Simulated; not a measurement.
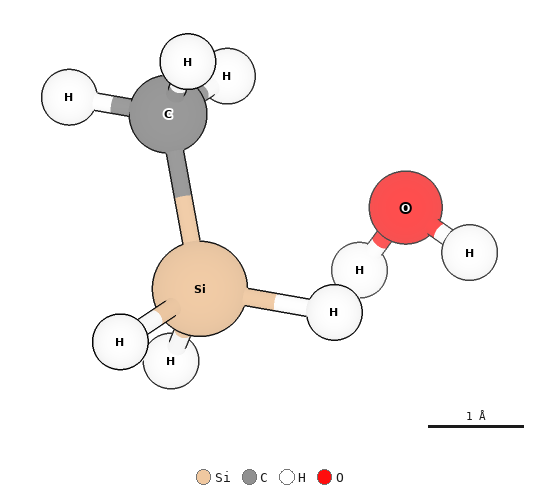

**Figure 1.** The input geometry (ball-and-stick view, seen at a tilt).

## Run report: CH8OSi, nudged elastic band

System: CH8OSi.
Method: RHF/6-31G*.

It belongs to a series of runs on one base structure; here: band between the two ends.

### What the program printed
```
Engine: dft, x86_64-unknown-linux-gnu
Functional definition: HF
  exchange = exact_x
  correlation = 0
746 factors; integrals over basis functions are off by at most 6.1e-4 eV
mean field evaluation 1: about -11052.9225 eV, gradient 3.5e1 eV
mean field evaluation 2: about -11052.9655 eV, gradient 3.5e1 eV
mean field evaluation 4: about -11055.6013 eV, gradient 2.7e0 eV
mean field evaluation 8: about -11055.6289 eV, gradient 1.5e-1 eV
mean field -11055.62896425 eV, -406.2868706618 hartree, gradient 2.7e-5 eV, S^2 0.000000; 0 other end points of the search recorded, 0 dependent functions left out
the calculation of the forces begins
reference -11055.62896425 eV, -406.2868706618 hartree; 18, 18 occupied and 47, 47 virtual orbitals, 746 factors
739 factors; integrals over basis functions are off by at most 8.1e-4 eV
mean field evaluation 16: about -11056.6750 eV, gradient 3.0e0 eV
mean field -11056.70386098 eV, -406.3263723881 hartree, gradient 1.7e-5 eV, S^2 0.000000; 0 other end points of the search recorded, 0 dependent functions left out
[... from here on the field's lines of each further geometry are left out, up to the last ...]
NEB iter   1: max|band force component| = 7.340e1 eV/Å  barrier→ = 16.9379 eV  barrier← = 18.0128 eV  Δτ_max = 0.1981 Å  (219 SCF iters)
NEB iter   2: max|band force component| = 1.921e1 eV/Å  barrier→ = 3.9525 eV  barrier← = 5.0274 eV  Δτ_max = 0.1996 Å  (153 SCF iters)
NEB iter   3: max|band force component| = 7.656e0 eV/Å  barrier→ = 3.1025 eV  barrier← = 4.1774 eV  Δτ_max = 0.2000 Å  (143 SCF iters)
NEB iter   4: max|band force component| = 3.339e0 eV/Å  barrier→ = 2.5404 eV  barrier← = 3.6153 eV  Δτ_max = 0.1993 Å  (145 SCF iters)
NEB iter   5: max|band force component| = 1.891e0 eV/Å  barrier→ = 2.1321 eV  barrier← = 3.2070 eV  Δτ_max = 0.2000 Å  (141 SCF iters)
NEB iter   6: max|band force component| = 8.721e-1 eV/Å  barrier→ = 1.8567 eV  barrier← = 2.9316 eV  Δτ_max = 0.2000 Å  (142 SCF iters)
NEB iter   7: max|band force component| = 1.124e0 eV/Å  barrier→ = 1.5324 eV  barrier← = 2.6073 eV  Δτ_max = 0.1006 Å  (143 SCF iters)
NEB iter   8: max|band force component| = 2.124e0 eV/Å  barrier→ = 1.3637 eV  barrier← = 2.4386 eV  Δτ_max = 0.0502 Å  (148 SCF iters)
NEB iter   9: max|band force component| = 1.087e0 eV/Å  barrier→ = 1.2439 eV  barrier← = 2.3188 eV  Δτ_max = 0.1027 Å  (148 SCF iters)
NEB iter  10: max|band force component| = 5.817e-1 eV/Å  barrier→ = 0.9848 eV  barrier← = 2.0597 eV  Δτ_max = 0.2000 Å  (147 SCF iters)
NEB iter  11: max|band force component| = 5.878e-1 eV/Å  barrier→ = 0.7477 eV  barrier← = 1.8226 eV  Δτ_max = 0.1003 Å  (144 SCF iters)
NEB iter  12: max|band force component| = 5.120e-1 eV/Å  barrier→ = 0.6767 eV  barrier← = 1.7516 eV  CI = image 3  Δτ_max = 0.1024 Å  (146 SCF iters)
NEB iter  13: max|band force component| = 1.038e0 eV/Å  barrier→ = 0.6992 eV  barrier← = 1.7741 eV  CI = image 3  Δτ_max = 0.0503 Å  (146 SCF iters)
NEB iter  14: max|band force component| = 1.029e0 eV/Å  barrier→ = 0.7304 eV  barrier← = 1.8053 eV  CI = image 3  Δτ_max = 0.1001 Å  (148 SCF iters)
NEB iter  15: max|band force component| = 1.459e0 eV/Å  barrier→ = 0.8050 eV  barrier← = 1.8799 eV  CI = image 3  Δτ_max = 0.2000 Å  (146 SCF iters)
NEB iter  16: max|band force component| = 1.794e0 eV/Å  barrier→ = 0.8882 eV  barrier← = 1.9631 eV  CI = image 3  Δτ_max = 0.1975 Å  (145 SCF iters)
NEB iter  17: max|band force component| = 2.304e0 eV/Å  barrier→ = 1.1254 eV  barrier← = 2.2003 eV  CI = image 3  Δτ_max = 0.2000 Å  (146 SCF iters)
NEB iter  18: max|band force component| = 2.611e0 eV/Å  barrier→ = 1.6160 eV  barrier← = 2.6909 eV  CI = image 3  Δτ_max = 0.1890 Å  (145 SCF iters)
NEB iter  19: max|band force component| = 2.683e0 eV/Å  barrier→ = 2.4430 eV  barrier← = 3.5179 eV  CI = image 3  Δτ_max = 0.1992 Å  (145 SCF iters)
NEB iter  20: max|band force component| = 2.098e0 eV/Å  barrier→ = 2.9245 eV  barrier← = 3.9994 eV  CI = image 3  Δτ_max = 0.1994 Å  (146 SCF iters)
NEB iter  21: max|band force component| = 1.068e0 eV/Å  barrier→ = 3.1921 eV  barrier← = 4.2670 eV  CI = image 3  Δτ_max = 0.1548 Å  (138 SCF iters)
NEB iter  22: max|band force component| = 4.175e-1 eV/Å  barrier→ = 3.1875 eV  barrier← = 4.2624 eV  CI = image 3  Δτ_max = 0.0988 Å  (145 SCF iters)
NEB iter  23: max|band force component| = 6.050e-1 eV/Å  barrier→ = 3.1590 eV  barrier← = 4.2339 eV  CI = image 3  Δτ_max = 0.0495 Å  (148 SCF iters)
NEB iter  24: max|band force component| = 3.733e-1 eV/Å  barrier→ = 3.1377 eV  barrier← = 4.2126 eV  CI = image 3  Δτ_max = 0.0962 Å  (149 SCF iters)
NEB iter  25: max|band force component| = 2.051e-1 eV/Å  barrier→ = 3.1024 eV  barrier← = 4.1773 eV  CI = image 3  Δτ_max = 0.0952 Å  (145 SCF iters)
NEB iter  26: max|band force component| = 1.038e-1 eV/Å  barrier→ = 3.0943 eV  barrier← = 4.1692 eV  CI = image 3  Δτ_max = 0.0920 Å  (146 SCF iters)
NEB iter  27: max|band force component| = 9.826e-2 eV/Å  barrier→ = 3.0926 eV  barrier← = 4.1675 eV  CI = image 3  Δτ_max = 0.0460 Å  (148 SCF iters)
NEB iter  28: max|band force component| = 7.753e-2 eV/Å  barrier→ = 3.0912 eV  barrier← = 4.1661 eV  CI = image 3  Δτ_max = 0.0460 Å  (150 SCF iters)
NEB iter  29: max|band force component| = 6.517e-2 eV/Å  barrier→ = 3.0907 eV  barrier← = 4.1656 eV  CI = image 3  Δτ_max = 0.0460 Å  (143 SCF iters)
NEB iter  30: max|band force component| = 4.781e-2 eV/Å  barrier→ = 3.0904 eV  barrier← = 4.1653 eV  CI = image 3  Δτ_max = 0.0053 Å  (266 SCF iters)
the calculation of the forces begins
reference -11052.53856622 eV, -406.1733006288 hartree; 18, 18 occupied and 47, 47 virtual orbitals, 746 factors
746 factors; integrals over basis functions are off by at most 6.4e-4 eV
mean field -11052.53856622 eV, -406.1733006288 hartree, gradient 9.6e-6 eV, S^2 0.000000; 1 other end points of the search recorded, 0 dependent functions left out
the calculation of the forces begins
reference -11052.53856622 eV, -406.1733006288 hartree; 18, 18 occupied and 47, 47 virtual orbitals, 746 factors
NEB iter  31: max|band force component| = 4.827e-2 eV/Å  barrier→ = 3.0904 eV  barrier← = 4.1653 eV  CI = image 3  Δτ_max = 0.0000 Å  (59 SCF iters)
```

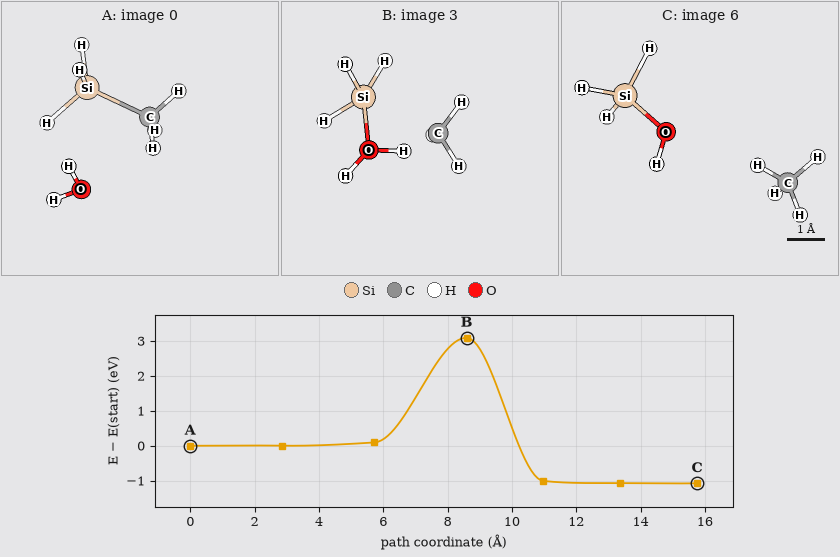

**Figure 2.** Images of the last band (counted from 0; ball-and-stick, seen at a tilt) above the energy along the path; the line is a cubic interpolation that uses the forces. The highest image is number 3, 3.090 eV above the start and 4.165 eV above the end (the climbing image); the end lies 1.075 eV below the start. The path is 15.76 Å long. The band converged in 31 iterations.

```
Total energy: -11052.53856622 eV, -406.1733006288 hartree
Atom 0 at    -0.299407     0.246772    -0.041033 Å, force     0.001695    -0.011288    -0.007236 eV/Å
Atom 1 at    -0.057935     0.060564     2.228634 Å, force    -0.007121     0.006076     0.007532 eV/Å
Atom 2 at     0.316333     1.057568     2.432144 Å, force    -0.000894    -0.004204    -0.002033 eV/Å
Atom 3 at    -0.645998    -0.229533     3.103841 Å, force     0.006634    -0.005232     0.003643 eV/Å
Atom 4 at     0.778066    -0.627705     2.177965 Å, force    -0.001135    -0.004505     0.002641 eV/Å
Atom 5 at     1.110741     0.675813     0.115779 Å, force    -0.003526     0.004389    -0.000249 eV/Å
Atom 6 at    -0.811791     1.315886    -0.918638 Å, force    -0.001073     0.000123    -0.005500 eV/Å
Atom 7 at    -0.190916    -1.077373    -0.684116 Å, force     0.001084     0.004423    -0.000949 eV/Å
Atom 8 at    -2.034578    -0.065265     0.646248 Å, force    -0.007822    -0.002741    -0.006258 eV/Å
Atom 9 at    -2.451946    -0.878634     0.379522 Å, force    -0.003672    -0.000407    -0.009200 eV/Å
Atom 10 at    -1.277067    -0.126096     1.551953 Å, force     0.015831     0.013366     0.017610 eV/Å
Dipole moment:    -0.194990    -0.335341     0.069201 e Å
this run last wrote the band of iteration 31 to [file]; this run last wrote the band within `neb.f_tol` of iteration 30 to [file]
```

### The last band as extended XYZ (Å, eV, eV/Å)
```
11
Properties=species:S:1:pos:R:3:forces:R:3 image=0 energy=-11055.62896
Si    0.3751   -0.2556    0.1952   -0.0003  -0.0011   0.0008
C     0.5327   -0.0403    2.0600    0.0011  -0.0001  -0.0001
H     0.8428   -0.9662    2.5360    0.0008   0.0005  -0.0004
H     1.2685    0.7204    2.3048   -0.0006   0.0008   0.0002
H    -0.4195    0.2584    2.4849   -0.0001  -0.0004   0.0000
H     1.6704   -0.6513   -0.4014    0.0001   0.0007   0.0005
H    -0.0545    1.0012   -0.4566   -0.0014  -0.0010  -0.0001
H    -0.6113   -1.3064   -0.1419   -0.0007  -0.0001   0.0001
O    -2.9850    0.6025    1.1727   -0.0037  -0.0052  -0.0234
H    -2.9637    1.2199    0.4534    0.0000  -0.0137   0.0169
H    -3.2200   -0.2305    0.7853    0.0047   0.0198   0.0055
11
Properties=species:S:1:pos:R:3:forces:R:3 image=1 energy=-11055.62643
Si    0.3779   -0.1467    0.1704    0.0008  -0.0002   0.0025
C     0.5815    0.1067    2.0266   -0.0032   0.0012  -0.0120
H    -0.3840    0.0683    2.5196   -0.0001   0.0074   0.0005
H     1.2160   -0.6618    2.4587   -0.0077  -0.0028   0.0016
H     1.0348    1.0702    2.2416    0.0043  -0.0041   0.0041
H     1.6957   -0.1853   -0.5023   -0.0010   0.0028   0.0010
H    -0.4006    0.9550   -0.4389    0.0019   0.0017   0.0000
H    -0.3173   -1.4178   -0.1257   -0.0008  -0.0005  -0.0017
O    -3.0603    0.1377    1.2548    0.0011   0.0032  -0.0059
H    -3.0414    0.9547    0.7743   -0.0001  -0.0145   0.0009
H    -3.2668   -0.5289    0.6132    0.0047   0.0057   0.0089
11
Properties=species:S:1:pos:R:3:forces:R:3 image=2 energy=-11055.53437
Si    0.3574    0.0930    0.0789    0.0173  -0.0068   0.0115
C     0.3564    0.1362    1.9765    0.0115   0.0030  -0.0011
H    -0.2194    0.9776    2.3457   -0.0180  -0.0003  -0.0030
H    -0.0690   -0.7699    2.3988    0.0128  -0.0169  -0.0232
H     1.3659    0.2260    2.3636    0.0191   0.0301   0.0029
H     1.7373   -0.1239   -0.4098    0.0170  -0.0133  -0.0155
H    -0.1345    1.3539   -0.5056    0.0151  -0.0010   0.0109
H    -0.4621   -1.0258   -0.4372   -0.0011   0.0044   0.0057
O    -2.8412    0.2072    1.0118   -0.0219  -0.0056   0.0106
H    -3.0055   -0.4590    0.3576   -0.0108   0.0118   0.0056
H    -2.6498   -0.2633    1.8119   -0.0412  -0.0054  -0.0044
11
Properties=species:S:1:pos:R:3:forces:R:3 image=3 energy=-11052.53857
Si   -0.2994    0.2468   -0.0410    0.0017  -0.0113  -0.0072
C    -0.0579    0.0606    2.2286   -0.0071   0.0061   0.0075
H     0.3163    1.0576    2.4321   -0.0009  -0.0042  -0.0020
H    -0.6460   -0.2295    3.1038    0.0066  -0.0052   0.0036
H     0.7781   -0.6277    2.1780   -0.0011  -0.0045   0.0026
H     1.1107    0.6758    0.1158   -0.0035   0.0044  -0.0002
H    -0.8118    1.3159   -0.9186   -0.0011   0.0001  -0.0055
H    -0.1909   -1.0774   -0.6841    0.0011   0.0044  -0.0009
O    -2.0346   -0.0653    0.6462   -0.0078  -0.0027  -0.0063
H    -2.4519   -0.8786    0.3795   -0.0037  -0.0004  -0.0092
H    -1.2771   -0.1261    1.5520    0.0158   0.0134   0.0176
11
Properties=species:S:1:pos:R:3:forces:R:3 image=4 energy=-11056.63539
Si   -0.5302    0.3760   -0.8092   -0.0370   0.0158  -0.0486
C    -0.1200   -0.1656    2.9411   -0.0079   0.0077   0.0586
H     0.3688    0.7951    3.0507    0.0052  -0.0114   0.0302
H    -0.4064   -0.5434    3.9144    0.0214  -0.0124   0.0511
H     0.5651   -0.8607    2.4688   -0.0145  -0.0146   0.0129
H     0.5164    0.8058    0.1349   -0.0355   0.0055  -0.0017
H    -0.7116    1.4265   -1.8182    0.0057   0.0026  -0.0611
H    -0.0766   -0.8821   -1.4374    0.0049   0.0061  -0.0461
O    -1.9945    0.1439   -0.0828    0.0498  -0.0232  -0.0420
H    -2.1724   -0.7024    0.3012   -0.0136   0.0194   0.0078
H    -1.0031   -0.0412    2.3287    0.0215   0.0046   0.0390
11
Properties=species:S:1:pos:R:3:forces:R:3 image=5 energy=-11056.69768
Si   -0.5784    0.2129   -1.1189   -0.0038  -0.0052  -0.0050
C     0.0185   -0.1582    3.3518   -0.0004   0.0029  -0.0020
H     0.0320    0.6194    4.1067    0.0027  -0.0014   0.0026
H    -0.2270   -1.1067    3.8158   -0.0037  -0.0005   0.0016
H     0.9970   -0.2271    2.8900    0.0021   0.0013   0.0054
H     0.5515    0.9794   -0.5782   -0.0004   0.0015  -0.0030
H    -0.8876    0.6780   -2.4865   -0.0019  -0.0003  -0.0019
H    -0.2196   -1.2177   -1.2016    0.0003  -0.0002  -0.0018
O    -1.8514    0.4557   -0.1007    0.0017   0.0142   0.0125
H    -2.6784    0.0342   -0.2837    0.0033  -0.0078  -0.0096
H    -0.7210    0.0821    2.5978    0.0002  -0.0044   0.0013
11
Properties=species:S:1:pos:R:3:forces:R:3 image=6 energy=-11056.70386
Si   -0.6289    0.0765   -1.4697   -0.0121   0.0184   0.0094
C    -0.0355   -0.0917    3.6157   -0.0078   0.0071  -0.0003
H    -0.8550    0.0790    4.3054    0.0129  -0.0025  -0.0113
H     0.2095   -1.1478    3.6029   -0.0026   0.0027   0.0001
H     0.8306    0.4734    3.9410   -0.0088  -0.0027  -0.0035
H     0.6942    0.7082   -1.5621   -0.0087  -0.0044   0.0012
H    -1.4277    0.4125   -2.6672    0.0089  -0.0048   0.0150
H    -0.4806   -1.3925   -1.4255   -0.0002   0.0021  -0.0015
O    -1.3384    0.6513   -0.0959   -0.0017  -0.0178  -0.0247
H    -2.2096    0.3555    0.1266    0.0142   0.0063   0.0002
H    -0.3232    0.2276    2.6210    0.0058  -0.0043   0.0153
```

This output came from the following input.

### Input file
```yaml
crystal:
  periodic: [false, false, false]
  atoms:
    - { symbol: Si, position_ang: [0.375071, -0.255638, 0.195155] }
    - { symbol: C, position_ang: [0.532711, -0.040309, 2.05997] }
    - { symbol: H, position_ang: [0.842754, -0.966209, 2.536036] }
    - { symbol: H, position_ang: [1.268468, 0.720404, 2.304788] }
    - { symbol: H, position_ang: [-0.41948, 0.258419, 2.484898] }
    - { symbol: H, position_ang: [1.670382, -0.651336, -0.401437] }
    - { symbol: H, position_ang: [-0.054452, 1.001185, -0.456592] }
    - { symbol: H, position_ang: [-0.611263, -1.306364, -0.141935] }
    - { symbol: O, position_ang: [-2.98499, 0.602468, 1.172735] }
    - { symbol: H, position_ang: [-2.963741, 1.219869, 0.453353] }
    - { symbol: H, position_ang: [-3.219958, -0.230493, 0.785329] }
basis:
  gaussian: { orbitals: "6-31G*" }
hamiltonian:
  xc: hf
neb:
  order_check: false
  images: 5
  f_tol: 0.05
  max_iterations: 60
  final_atoms:
    - { symbol: Si, position_ang: [-0.62886828, 0.07652275, -1.46972039] }
    - { symbol: C, position_ang: [-0.03545322, -0.09171536, 3.61571256] }
    - { symbol: H, position_ang: [-0.85498103, 0.07899425, 4.30540571] }
    - { symbol: H, position_ang: [0.20949686, -1.14783596, 3.6029325] }
    - { symbol: H, position_ang: [0.83064722, 0.47340149, 3.94100362] }
    - { symbol: H, position_ang: [0.69422877, 0.70819693, -1.56211175] }
    - { symbol: H, position_ang: [-1.42767498, 0.41252318, -2.66717214] }
    - { symbol: H, position_ang: [-0.48061079, -1.39251623, -1.42545541] }
    - { symbol: O, position_ang: [-1.33844104, 0.65130925, -0.09588383] }
    - { symbol: H, position_ang: [-2.20961109, 0.35554275, 0.12660022] }
    - { symbol: H, position_ang: [-0.32323042, 0.22757295, 2.62098891] }
  initial_path:
    images:
      - { positions_ang: [[0.375071, -0.255638, 0.195155], [0.532711, -0.040309, 2.05997], [0.842754, -0.966209, 2.536036], [1.268468, 0.720404, 2.304788], [-0.41948, 0.258419, 2.484898], [1.670382, -0.651336, -0.401437], [-0.054452, 1.001185, -0.456592], [-0.611263, -1.306364, -0.141935], [-2.98499, 0.602468, 1.172735], [-2.963741, 1.219869, 0.453353], [-3.219958, -0.230493, 0.785329]] }
      - { positions_ang: [[0.22818681, -0.18807812, 0.12091422], [0.3794497, -0.02474904, 2.1024177], [0.25654177, -0.72427804, 2.56639594], [1.1207919, 0.23575976, 2.38033539], [-0.15346259, 0.51320008, 2.49404203], [1.53907412, -0.48007403, -0.46647479], [-0.27681211, 1.05384749, -0.47317462], [-0.68793507, -1.27742639, -0.23966779], [-2.60707493, 0.53512157, 1.01438945], [-2.82834619, 0.7679672, 0.37369636], [-2.53491142, -0.05929448, 1.1194261]] }
      - { positions_ang: [[0.08130262, -0.12051824, 0.04667345], [0.22618841, -0.00918907, 2.14486541], [-0.32967045, -0.48234708, 2.59675589], [0.9731158, -0.24888449, 2.45588279], [0.11255482, 0.76798116, 2.50318607], [1.40776625, -0.30881206, -0.53151258], [-0.49917223, 1.10650998, -0.48975725], [-0.76460713, -1.24848878, -0.33740059], [-2.22915986, 0.46777514, 0.85604389], [-2.69295137, 0.3160654, 0.29403973], [-1.84986485, 0.11190405, 1.4535232]] }
      - { positions_ang: [[-0.06558157, -0.05295836, -0.02756733], [0.07292711, 0.00637089, 2.18731311], [-0.91588268, -0.24041612, 2.62711583], [0.82543971, -0.73352873, 2.53143018], [0.37857222, 1.02276223, 2.5123301], [1.27645837, -0.13755009, -0.59655038], [-0.72153234, 1.15917247, -0.50633987], [-0.8412792, -1.21955118, -0.43513338], [-1.85124478, 0.40042871, 0.69769834], [-2.55755656, -0.1358364, 0.21438309], [-1.16481827, 0.28310257, 1.7876203]] }
      - { positions_ang: [[-0.25334381, -0.00979799, -0.50828502], [0.03680033, -0.02632453, 2.66344626], [-0.89558213, -0.133946, 3.18654579], [0.62012543, -0.87163114, 2.88859762], [0.52926389, 0.83964198, 2.98855461], [1.08238184, 0.14436559, -0.91840417], [-0.95691322, 0.91028937, -1.22661729], [-0.7210564, -1.27720619, -0.76524072], [-1.6803102, 0.48405556, 0.43317095], [-2.44157473, 0.02795665, 0.18512214], [-0.88428899, 0.2645927, 2.06540984]] }
      - { positions_ang: [[-0.44110604, 0.03336238, -0.9890027], [0.00067355, -0.05901995, 3.13957941], [-0.87528158, -0.02747587, 3.74597575], [0.41481114, -1.00973355, 3.24576506], [0.67995555, 0.65652174, 3.46477911], [0.8883053, 0.42628126, -1.24025796], [-1.1922941, 0.66140628, -1.94689472], [-0.60083359, -1.33486121, -1.09534806], [-1.50937562, 0.56768241, 0.16864356], [-2.32559291, 0.1917497, 0.15586118], [-0.60375971, 0.24608282, 2.34319937]] }
      - { positions_ang: [[-0.62886828, 0.07652275, -1.46972039], [-0.03545322, -0.09171536, 3.61571256], [-0.85498103, 0.07899425, 4.30540571], [0.20949686, -1.14783596, 3.6029325], [0.83064722, 0.47340149, 3.94100362], [0.69422877, 0.70819693, -1.56211175], [-1.42767498, 0.41252318, -2.66717214], [-0.48061079, -1.39251623, -1.42545541], [-1.33844104, 0.65130925, -0.09588383], [-2.20961109, 0.35554275, 0.12660022], [-0.32323042, 0.22757295, 2.62098891]] }
```

Command:
```bash
dft run input.yaml --threads 1 --pin off --max-ram 2048MiB --backend cpu --events-out ev --progress --plain --runs-dir out
```

### Summary

- outcome: converged
- highest image above the start: 3.090 eV
- highest image above the end: 4.165 eV
- hardware: 1 thread of Intel Xeon (Granite Rapids), 32 GiB of memory available, shared host
- wall time: 96 s
- peak memory: 0.13 GiB

Whether the highest image is a saddle point, and of what order, was not checked.
